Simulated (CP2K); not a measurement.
# AM1 run of C2H7NSi (SMILES C=C[SiH2]N)

Aim: the energy change on altering one bond length of C2H7NSi at AM1, from 2 runs. 

The calculation is run with CP2K 2026.2.

5 further runs of the same task are left out: 2 that didn't finish, 3 set aside as unsound or not needed. Runs told in other sessions of the task aren't counted.

## Step 1: Starting point

C2H7NSi has 11 atoms, charge 0, and is taken as a singlet. SMILES: `C=C[SiH2]N`. Geometry: relaxed at PBE0-D4/def2-TZVP. This is one conformer, not always the lowest.

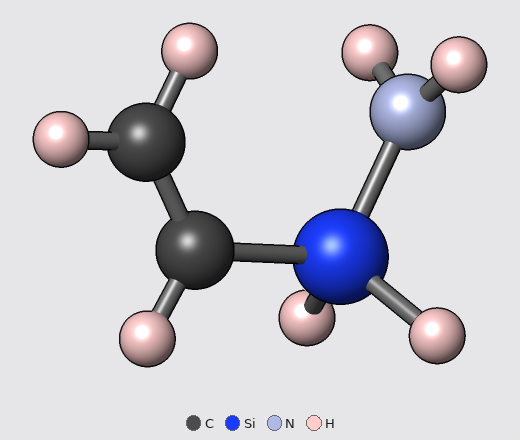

The structure, seen from a chosen angle (carbon dark grey, silicon blue, nitrogen light blue, hydrogen pink).

## Step 2: A single-point energy at AM1

molecule.xyz reads:

```xyz
11

C     -0.676100     1.337000    -0.945000
C      0.089300     1.208600     0.135100
Si     0.596500    -0.444500     0.832600
N      0.002900    -1.803700    -0.028600
H     -0.967100     2.304600    -1.344700
H     -1.046800     0.465600    -1.479100
H      0.433000     2.116700     0.631600
H      0.099500    -0.536600     2.232600
H      2.083200    -0.516700     0.836000
H      0.404900    -2.086000    -0.906300
H     -0.953800    -2.102100     0.056300
```

molecule.inp reads:

```
&GLOBAL
    PROJECT molecule
    RUN_TYPE ENERGY
    PRINT_LEVEL MEDIUM
&END

&FORCE_EVAL
    METHOD QS
    &DFT
        &QS
            METHOD AM1
            EPS_DEFAULT 1.0E-10
            &SE
                &COULOMB
                    CUTOFF [angstrom] 50
                    RC_RANGE [angstrom] 0
                &END
                &EXCHANGE
                    CUTOFF [angstrom] 50
                    RC_RANGE [angstrom] 0
                &END
            &END
        &END
        &POISSON
            PERIODIC NONE
            POISSON_SOLVER ANALYTIC
        &END
        &SCF
            SCF_GUESS ATOMIC
            EPS_SCF 1.0E-06
            MAX_SCF 50
            &OT
                MINIMIZER DIIS
                PRECONDITIONER FULL_ALL
            &END
            &OUTER_SCF
                EPS_SCF 1.0E-06
                MAX_SCF 10
            &END
        &END
        &PRINT
            &MOMENTS
                PERIODIC F
                REFERENCE COM
                MAX_MOMENT 1
            &END
            &MO_CUBES
                NLUMO 3
                NHOMO -1
                WRITE_CUBE F
            &END
            &HIRSHFELD OFF
            &END
        &END
    &END
    &SUBSYS
        &CELL
            ABC 13.1 14.4 13.7
            PERIODIC NONE
        &END
        &TOPOLOGY
            COORD_FILE_NAME molecule.xyz
            COORD_FILE_FORMAT XYZ
            &CENTER_COORDINATES
            &END
        &END
    &END
&END
```

Started as:

```sh
$ OMP_NUM_THREADS=1 cp2k.psmp -i molecule.inp -o molecule.out
```

Output:

```text
CP2K| version string:                                       CP2K version 2026.2
[...]
 GLOBAL| Method name                                                        CP2K
[...]
 GLOBAL| Run type                                                         ENERGY
[...]
                             - Atoms:                                         11
[...]
                             - Spherical basis functions:                     23
[...]
 Number of electrons:                                                         24
[...]
     1 OT DIIS     0.15E+00    0.0     0.39530153       -18.6641060402 -1.87E+01
[...]
     7 OT DIIS     0.15E+00    0.0     0.00000056       -23.6497972855 -5.32E-11
  *** SCF run converged in     7 steps ***
  Core-core repulsion energy [eV]:                           1412.82492213679757
  Core Hamiltonian energy [eV]:                              -997.88618461255408
  Two-electron integral energy [eV]:                        -2116.96489917983308
  Electronic energy [eV]:                                   -2056.36863420247073
  Total energy [eV]:                                         -643.54371206567293
  Atomic reference energy [eV]:                               643.05291731010709
  Heat of formation [kcal/mol]:                               -11.31799683309344
[...]
 SE_DIPOLE| Moment [Debye]          0.64312978       0.00652681       0.90734860
 SE_DIPOLE| Derivative [a.u.]       0.00000000       0.00000000       0.00000000
 *** WARNING in qs_scf_post_se.F:140 :: Printing of MO cube files not ***
 *** implemented for Semi-Empirical method.                           ***
 ENERGY| Total FORCE_EVAL ( QS ) energy [hartree]            -23.649797285506956
[...]
```

It took 0.68 s on 1 thread of Arm Neoverse V1, shared host.

## Step 3: The distorted shape

molecule.xyz reads:

```xyz
11

C     -0.389062     1.426529    -0.970473
C      0.376338     1.298129     0.109627
Si     0.883538    -0.354971     0.807127
N      0.289938    -1.714171    -0.054073
H     -0.680062     2.394129    -1.370173
H     -0.759762     0.555129    -1.504573
H      0.720038     2.206229     0.606127
H      0.386538    -0.447071     2.207127
H      2.370238    -0.427171     0.810527
H      0.691938    -1.996471    -0.931773
H     -0.953800    -2.102100     0.056300
```

calc.inp reads:

```
&global
 project_name calc
 run_type ENERGY
 print_level MEDIUM
&end global

&force_eval
 method QS
 &dft
  &qs
   method AM1
   eps_default 1.0E-10
   &se
    &coulomb
     cutoff [angstrom] 50
     rc_range [angstrom] 0
    &end coulomb
    &exchange
     cutoff [angstrom] 50
     rc_range [angstrom] 0
    &end exchange
   &end se
  &end qs
  &poisson
   periodic NONE
   poisson_solver ANALYTIC
  &end poisson
  &scf
   scf_guess ATOMIC
   eps_scf 1.0E-06
   max_scf 50
   &ot
    minimizer DIIS
    preconditioner FULL_ALL
   &end ot
   &outer_scf
    eps_scf 1.0E-06
    max_scf 10
   &end outer_scf
  &end scf
  &print
   &moments
    periodic F
    reference COM
    max_moment 1
   &end moments
   &mo_cubes
    nlumo 3
    nhomo -1
    write_cube F
   &end mo_cubes
   &hirshfeld OFF
   &end hirshfeld
  &end print
 &end dft
 &subsys
  &cell
   abc 13.3 14.5 13.7
   periodic NONE
  &end cell
  &topology
   coord_file_name molecule.xyz
   coord_file_format XYZ
   &center_coordinates
   &end center_coordinates
  &end topology
 &end subsys
&end force_eval
```

Started as:

```sh
$ OMP_NUM_THREADS=1 cp2k.psmp calc.inp > calc.out
```

Output:

```text
CP2K| version string:                                       CP2K version 2026.2
[...]
 GLOBAL| Method name                                                        CP2K
[...]
 GLOBAL| Run type                                                         ENERGY
[...]
                             - Atoms:                                         11
[...]
                             - Spherical basis functions:                     23
[...]
 Number of electrons:                                                         24
[...]
     1 OT DIIS     0.15E+00    0.0     0.39448303       -18.7525208540 -1.88E+01
[...]
     6 OT DIIS     0.15E+00    0.0     0.00000099       -23.5979110663 -1.56E-09
  *** SCF run converged in     6 steps ***
  Core-core repulsion energy [eV]:                           1399.11459517837397
  Core Hamiltonian energy [eV]:                              -995.02606755466695
  Two-electron integral energy [eV]:                        -2092.44068772598303
  Electronic energy [eV]:                                   -2041.24641141765869
  Total energy [eV]:                                         -642.13181623928449
  Atomic reference energy [eV]:                               643.05291731010709
  Heat of formation [kcal/mol]:                                21.24109698464653
[...]
 SE_DIPOLE| Moment [Debye]          0.94437195       0.12660861       0.89664175
 SE_DIPOLE| Derivative [a.u.]       0.00000000       0.00000000       0.00000000
 *** WARNING in qs_scf_post_se.F:140 :: Printing of MO cube files not ***
 *** implemented for Semi-Empirical method.                           ***
 ENERGY| Total FORCE_EVAL ( QS ) energy [hartree]            -23.597911066348416
[...]
```

It took 0.68 s on 1 thread of Arm Neoverse V1, shared host.

## Step 4: What came out

At AM1:

| quantity | value |
| --- | --- |
| first shape: total energy | -23.64980 Eh |
| first shape: dipole moment | 1.11 D |
| first shape: heat of formation | -11.3 kcal/mol |
| distorted shape: total energy | -23.59791 Eh |
| distorted shape: dipole moment | 1.31 D |
| distorted shape: heat of formation | 21.2 kcal/mol |
| energy change with the N4–H11 bond stretched from 1.006 to 1.307 Å | 1.412 eV |

**Reading.** With the N4–H11 bond stretched from 1.006 to 1.307 Å the energy rises by 1.41 eV (136 kJ/mol). The first shape isn't relaxed at this level, so the change isn't measured from a minimum.
